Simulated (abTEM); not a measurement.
# Rocking curve of the 001 reflection of CaGa₂

CaGa₂ in the hexagonal space group P6/mmm, a = 4.467 Å and c = 3.872 Å. A beam of 200 keV electrons is tilted in steps through the Bragg condition of 001 (1.0 on the axis, a tilt of 3.24 mrad), in a multislice simulation (abTEM) with the atoms at rest. It is also turned 37 mrad off the zone axis [100], so that at the Bragg condition 69 % or more of the intensity stays in the row of reflections through the direct beam and 001.

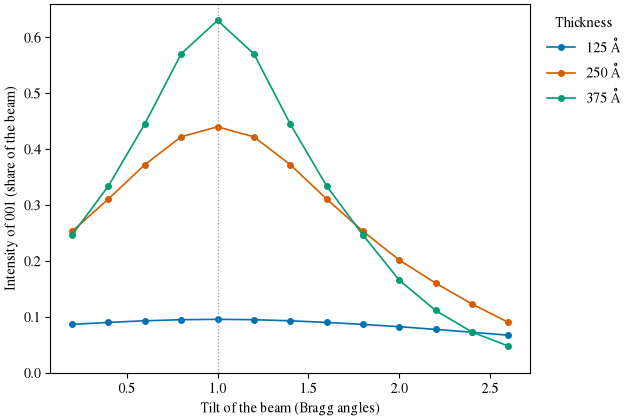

Behind 125 Å the curve is a single broad hump of 9.6 %. Behind 375 Å the highest value shown is 63 %, at the Bragg condition. The run says nothing on whether this crystal structure is the stable one.

Cost of the run (abTEM, rocking curves, CaGa2): 19 s of wall time on 1 thread of Arm Neoverse V1, shared host.
